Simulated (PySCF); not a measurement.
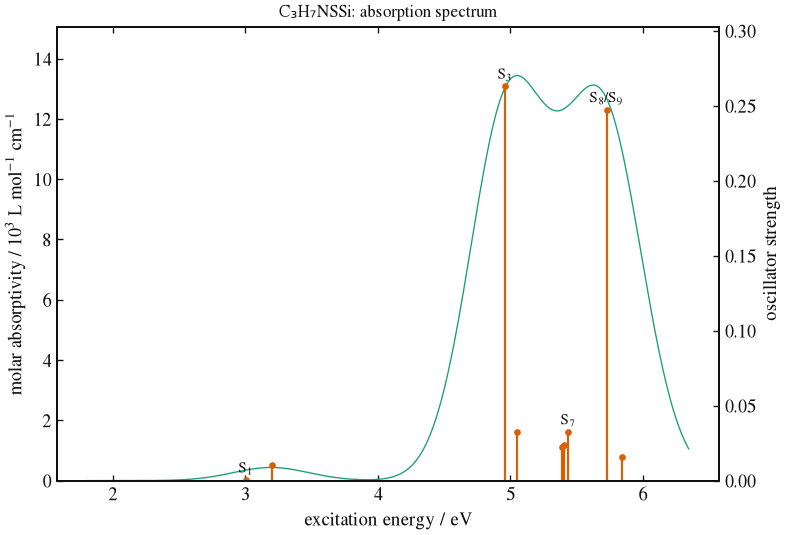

Computed absorption of C₃H₇NSSi, SMILES C=C/C=N\[SiH2]S. Vertical TDDFT excitations, LDA/def2-SVPD, PySCF, at a PBE0-D3(BJ)/def2-SVP geometry (no frequency check), gas phase. The lowest 10 singlet states are shown; each is broadened by a Gaussian of 1/e half-width 0.40 eV. Sticks give oscillator strengths (right axis). States within 0.01 eV of each other are merged, with their strengths summed. The highest state may be half of a pair whose partner wasn't computed.

Where is the maximum of the broadened curve, and how high is it?

Answer. At about 5.1 eV (245 nm), with ε near 13000 L mol⁻¹ cm⁻¹.

List the transitions behind the spectrum.

Answer.
```tsv
state	E (eV)	λ (nm)	f	main character
S1	3.01	413	0.000	HOMO → LUMO (99 %)
S2	3.20	387	0.010	HOMO−1 → LUMO (98 %)
S3	4.96	250	0.263	HOMO−2 → LUMO (53 %)
S4	5.05	246	0.032	HOMO → LUMO+1 (96 %)
S5	5.39	230	0.023	HOMO−1 → LUMO+1 (97 %)
S6	5.41	229	0.024	HOMO−4 → LUMO (82 %)
S7	5.44	228	0.033	HOMO → LUMO+2 (88 %)
S8/S9	5.73	216	0.247	HOMO−3/HOMO → LUMO/LUMO+3
S10	5.85	212	0.015	HOMO−1 → LUMO+2 (97 %)
```

Note: one conformer of a flexible molecule; core orbitals are frozen in the response.

Time and hardware: the TDDFT LDA/def2-SVPD run behind this (13 atoms in its input) needed 83 s (wall time) on one thread of Arm Neoverse V1, with a peak memory of 0.62 GiB. The host was shared with other jobs.
